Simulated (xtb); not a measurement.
# Frequency calculation, with input and output: C2H10O2SSi2 (part 2 of 2)

The same run, continued: C2H10O2SSi2, SMILES CO[SiH2]S[SiH2]OC; GFN1-xTB (xtb 6.7.1). The geometry was optimised with GFN1-xTB.

Geometry of the input (Å):
```
C  -1.7218  0.7586  2.8426
O  -1.6695  1.0859  1.4781
Si -1.5831  1.4197  -0.0946
S  0.3309  1.6999  -0.8780
Si 1.9337  0.3638  -0.8361
O  1.6696  -1.0898  -1.4760
C  1.4064  -2.3639  -2.0044
H  -2.1888  1.5721  3.4091
H  -2.3079  -0.1557  2.9910
H  -0.7100  0.5945  3.2304
H  -2.3049  0.3634  -0.7733
H  -2.1983  2.7156  -0.2911
H  2.4193  0.1326  0.5086
H  2.9190  1.0242  -1.6664
H  0.3401  -2.4629  -2.2371
H  1.6818  -3.1391  -1.2801
H  1.9835  -2.5190  -2.9229
```

### Output, continued
```
 ---------------------------------------------------------------------------
     1   6 c    3.909 --     9 h    0.985     8 h    0.985    10 h    0.985
                             2 o    0.923
     2   8 o    2.385 --     3 si   1.398     1 c    0.923
     3  14 si   4.702 --     2 o    1.398     4 s    1.229    11 h    0.936
                            12 h    0.935     5 si   0.143
     4  16 s    2.555 --     3 si   1.229     5 si   1.228
     5  14 si   4.701 --     6 o    1.398     4 s    1.228    13 h    0.936
                            14 h    0.935     3 si   0.143
     6   8 o    2.385 --     5 si   1.398     7 c    0.923
     7   6 c    3.909 --    16 h    0.985    17 h    0.985    15 h    0.985
                             6 o    0.923
     8   1 h    1.009 --     1 c    0.985
     9   1 h    1.009 --     1 c    0.985
    10   1 h    1.009 --     1 c    0.985
Molecule has the following symmetry elements: (C2)
It seems to be the C2 point group
    11   1 h    0.991 --     3 si   0.936
    12   1 h    0.991 --     3 si   0.935
    13   1 h    0.991 --     5 si   0.936
    14   1 h    0.991 --     5 si   0.935
    15   1 h    1.009 --     7 c    0.985
    16   1 h    1.009 --     7 c    0.985
    17   1 h    1.009 --     7 c    0.985
 ---------------------------------------------------------------------------

Topologies differ in total number of bonds
Writing topology from bond orders to xtbtopo.mol

 dipole moment from electron density (au)
     X       Y       Z
  -0.2211  -1.1332   0.5893  total (Debye):    3.295

           -------------------------------------------------
          |               Frequency Printout                |
           -------------------------------------------------
 projected vibrational frequencies (cm⁻¹)
eigval :       -0.00    -0.00    -0.00     0.00     0.00     0.00
eigval :       13.15    24.61    47.65    57.88    59.20   108.80
eigval :      115.20   160.25   162.57   235.24   236.46   478.30
eigval :      531.09   556.14   621.49   686.20   687.25   696.68
eigval :      711.75   804.05   828.37   872.54   880.42  1185.91
eigval :     1185.92  1186.13  1186.14  1281.93  1290.66  1448.02
eigval :     1448.19  1476.62  1476.63  1477.48  1477.49  2206.98
eigval :     2207.71  2225.68  2225.83  2990.24  2990.74  3020.67
eigval :     3020.74  3022.79  3022.88
 reduced masses (amu)
   1: 21.66   2: 16.71   3: 22.49   4: 18.46   5: 23.60   6: 13.36   7: 12.60   8: 18.81
   9: 13.42  10:  2.23  11:  5.72  12: 17.96  13: 17.95  14: 12.42  15: 12.54  16: 19.45
  17: 19.27  18: 24.67  19:  6.61  20:  8.14  21: 25.32  22:  2.01  23:  1.86  24: 17.71
  25: 22.41  26:  2.83  27:  4.39  28:  2.18  29:  2.09  30:  3.73  31:  3.73  32:  3.73
  33:  3.73  34: 15.11  35: 15.22  36:  2.68  37:  2.66  38:  1.47  39:  1.47  40:  1.47
  41:  1.47  42:  2.17  43:  2.15  44:  1.50  45:  1.49  46:  1.22  47:  1.22  48:  1.99
  49:  1.99  50:  1.99  51:  1.99
 IR intensities (km·mol⁻¹)
   1:  0.00   2:  0.21   3:  0.26   4:  0.18   5:  1.05   6:  0.72   7:  1.06   8:  0.52
   9:  0.36  10:  0.01  11:  0.17  12:  2.24  13:  0.81  14:  9.06  15:  9.93  16:  0.96
  17: 50.37  18:  5.22  19:160.08  20:191.01  21:185.20  22: 12.98  23: 23.72  24: 26.66
  25:274.53  26:687.99  27:294.33  28:475.02  29:  5.19  30:  0.06  31:  0.03  32:  0.03
  33:  0.02  34:427.32  35:263.47  36:  4.56  37:  3.28  38:  5.76  39:  5.65  40:  7.86
  41:  3.24  42:272.63  43:350.43  44: 35.94  45:222.02  46: 58.71  47: 40.84  48: 22.29
  49: 27.68  50: 36.82  51: 13.53
 Raman intensities (Ä⁴*amu⁻¹)
   1:  0.00   2:  0.00   3:  0.00   4:  0.00   5:  0.00   6:  0.00   7:  0.00   8:  0.00
   9:  0.00  10:  0.00  11:  0.00  12:  0.00  13:  0.00  14:  0.00  15:  0.00  16:  0.00
  17:  0.00  18:  0.00  19:  0.00  20:  0.00  21:  0.00  22:  0.00  23:  0.00  24:  0.00
  25:  0.00  26:  0.00  27:  0.00  28:  0.00  29:  0.00  30:  0.00  31:  0.00  32:  0.00
  33:  0.00  34:  0.00  35:  0.00  36:  0.00  37:  0.00  38:  0.00  39:  0.00  40:  0.00
  41:  0.00  42:  0.00  43:  0.00  44:  0.00  45:  0.00  46:  0.00  47:  0.00  48:  0.00
  49:  0.00  50:  0.00  51:  0.00
 output can be read by thermo (or use thermo option).
 writing <g98.out> molden fake output.
 recommended (thermochemical) frequency scaling factor: 1.0
           -------------------------------------------------
          |             Thermodynamic Functions             |
           -------------------------------------------------

c2  symmetry found (for desy threshold:  0.10E+00) used in thermo

          ...................................................
          :                      SETUP                      :
          :.................................................:
          :  # frequencies                          45      :
          :  # imaginary freq.                       0      :
          :  linear?                             false      :
          :  only rotor calc.                    false      :
          :  symmetry                               c2      :
          :  rotational number                       2      :
          :  scaling factor                  1.0000000      :
          :  rotor cutoff                   50.0000000 cm⁻¹ :
          :  imag. cutoff                  -20.0000000 cm⁻¹ :
          :.................................................:

    mode    ω/cm⁻¹     T·S(HO)/kcal·mol⁻¹    T·S(FR)/kcal·mol⁻¹   T·S(vib)
   ------------------------------------------------------------------------
       1     13.15    -2.22648 (  0.48%)    -1.45169 ( 99.52%)    -1.45538
       2     24.61    -1.85514 (  5.55%)    -1.26618 ( 94.45%)    -1.29885
       3     47.65    -1.46469 ( 45.20%)    -1.07064 ( 54.80%)    -1.24876
       4     57.88    -1.35010 ( 64.23%)    -1.01306 ( 35.77%)    -1.22953
       5     59.20    -1.33683 ( 66.27%)    -1.00639 ( 33.73%)    -1.22538
       6    108.80    -0.98095 ( 95.73%)    -0.82614 (  4.27%)    -0.97434
       7    115.20    -0.94793 ( 96.57%)    -0.80923 (  3.43%)    -0.94318
       8    160.25    -0.75933 ( 99.06%)    -0.71146 (  0.94%)    -0.75888
       9    162.57    -0.75125 ( 99.11%)    -0.70721 (  0.89%)    -0.75086
      10    235.24    -0.54819 ( 99.80%)    -0.59777 (  0.20%)    -0.54829
      11    236.46    -0.54543 ( 99.80%)    -0.59623 (  0.20%)    -0.54553
   ------------------------------------------------------------------------

   temp. (K)  partition function   enthalpy   heat capacity  entropy
                                   cal/mol     cal/K/mol   cal/K/mol   J/K/mol
 298.15  VIB  0.851E+06             6019.762     29.843     41.330
         ROT  0.474E+06              888.752      2.981     28.954
         INT  0.404E+12             6908.515     32.824     70.284
         TR   0.186E+28             1481.254      4.968     40.993
         TOT                        8389.7685    37.7919   111.2765   465.5807

       T/K    H(0)-H(T)+PV         H(T)/Eh          T*S/Eh         G(T)/Eh
   ------------------------------------------------------------------------
    298.15    0.133699E-01    0.133271E+00    0.528710E-01    0.804004E-01
   ------------------------------------------------------------------------

         :::::::::::::::::::::::::::::::::::::::::::::::::::::
         ::                  THERMODYNAMIC                  ::
         :::::::::::::::::::::::::::::::::::::::::::::::::::::
         :: total free energy         -26.629679530501 Eh   ::
         ::.................................................::
         :: total energy              -26.710079936492 Eh   ::
         :: zero point energy           0.119901495155 Eh   ::
         :: G(RRHO) w/o ZPVE           -0.039501089163 Eh   ::
         :: G(RRHO) contrib.            0.080400405991 Eh   ::
         :::::::::::::::::::::::::::::::::::::::::::::::::::::

           -------------------------------------------------
          | TOTAL ENERGY              -26.710079936492 Eh   |
          | TOTAL ENTHALPY            -26.576808494188 Eh   |
          | TOTAL FREE ENERGY         -26.629679530501 Eh   |
          | GRADIENT NORM               0.000167804174 Eh/α |
          | HOMO-LUMO GAP               6.543609297091 eV   |
           -------------------------------------------------

------------------------------------------------------------------------
------------------------------------------------------------------------
 total:
 *  cpu-time:     0 d,  0 h,  0 min,  5.472 sec
 * ratio c/w:     0.994 speedup
 SCF:
 *  cpu-time:     0 d,  0 h,  0 min,  0.056 sec
 * ratio c/w:     0.999 speedup
 analytical hessian:
 *  cpu-time:     0 d,  0 h,  0 min,  5.387 sec
 * ratio c/w:     0.994 speedup
```

### File vibspectrum
```
$vibrational spectrum
#  mode     symmetry     wave number   IR intensity    selection rules
#                         cm**(-1)      (km*mol⁻¹)        IR
     1                      -0.00         0.00000          -
     2                      -0.00         0.00000          -
     3                      -0.00         0.00000          -
     4                       0.00         0.00000          -
     5                       0.00         0.00000          -
     6                       0.00         0.00000          -
     7        a             13.15         1.05670         YES
     8        a             24.61         0.52323         YES
     9        a             47.65         0.35565         YES
    10        a             57.88         0.01150         YES
    11        a             59.20         0.17264         YES
    12        a            108.80         2.23855         YES
    13        a            115.20         0.80926         YES
    14        a            160.25         9.05799         YES
    15        a            162.57         9.93177         YES
    16        a            235.24         0.95673         YES
    17        a            236.46        50.37005         YES
    18        a            478.30         5.21537         YES
    19        a            531.09       160.07926         YES
    20        a            556.14       191.00587         YES
    21        a            621.49       185.19784         YES
    22        a            686.20        12.97501         YES
    23        a            687.25        23.72497         YES
    24        a            696.68        26.65731         YES
    25        a            711.75       274.52592         YES
    26        a            804.05       687.99345         YES
    27        a            828.37       294.33429         YES
    28        a            872.54       475.02269         YES
    29        a            880.42         5.19159         YES
    30        a           1185.91         0.05788         YES
    31        a           1185.92         0.03085         YES
    32        a           1186.13         0.03293         YES
    33        a           1186.14         0.02498         YES
    34        a           1281.93       427.31688         YES
    35        a           1290.66       263.46785         YES
    36        a           1448.02         4.55641         YES
    37        a           1448.19         3.28441         YES
    38        a           1476.62         5.75929         YES
    39        a           1476.63         5.64535         YES
    40        a           1477.48         7.86061         YES
    41        a           1477.49         3.23888         YES
    42        a           2206.98       272.63061         YES
    43        a           2207.71       350.43076         YES
    44        a           2225.68        35.94060         YES
    45        a           2225.83       222.02350         YES
    46        a           2990.24        58.71184         YES
    47        a           2990.74        40.84332         YES
    48        a           3020.67        22.28767         YES
    49        a           3020.74        27.68200         YES
    50        a           3022.79        36.81575         YES
    51        a           3022.88        13.52571         YES
$end
```

### Standard error
```
normal termination of xtb
```

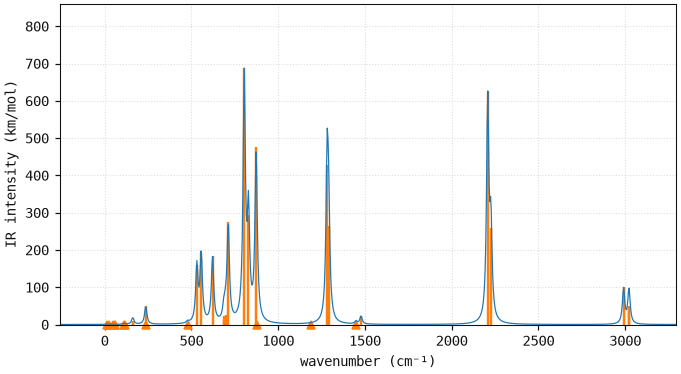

*Harmonic infrared spectrum, unscaled: sticks (degenerate modes added up, dark ones marked on the axis) with a Lorentzian envelope of 16 cm⁻¹ full width, scaled to the tallest stick.*

45 modes from 13 to 3023 cm⁻¹, none imaginary. The strongest line is at 804 cm⁻¹ (688 km/mol).

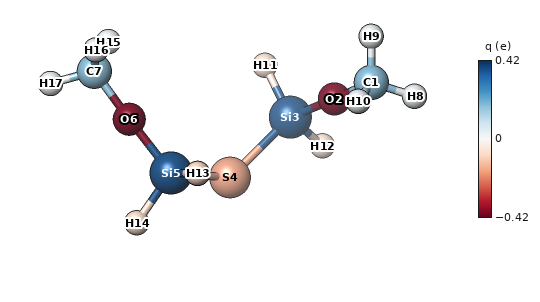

*Mulliken charges, as the colour of each atom (ball-and-stick view, seen at a tilt; atoms are numbered from 1 in the order of the input).*

By element: C +0.18, O −0.40, Si +0.38, S −0.18 and H −0.08 to +0.03 e.

### Results in brief

| quantity | value |
| --- | --- |
| outcome | converged |
| electrons treated | 44 |
| total energy | −26.710080 hartree |
| dispersion energy | −0.006718 hartree |
| basis functions | 66 |
| HOMO | −10.89 eV |
| LUMO | −4.35 eV |
| zero-point energy | 0.119901 hartree |
| dipole moment | 3.29 D |
| wavenumbers, lowest and highest | 13 and 3023 cm⁻¹ |
| wall time | 5.6 s |
| peak memory | 0.072 GiB |

### Remarks

Settings noted for this run: method = gfn1-xtb; task = frequencies; x = {"hess_step": 0.005}; geo = {"prev": "A"}.

Hardware: one thread of Intel Xeon at 2.5 GHz (Skylake/Cascade Lake). The host was shared with other jobs.
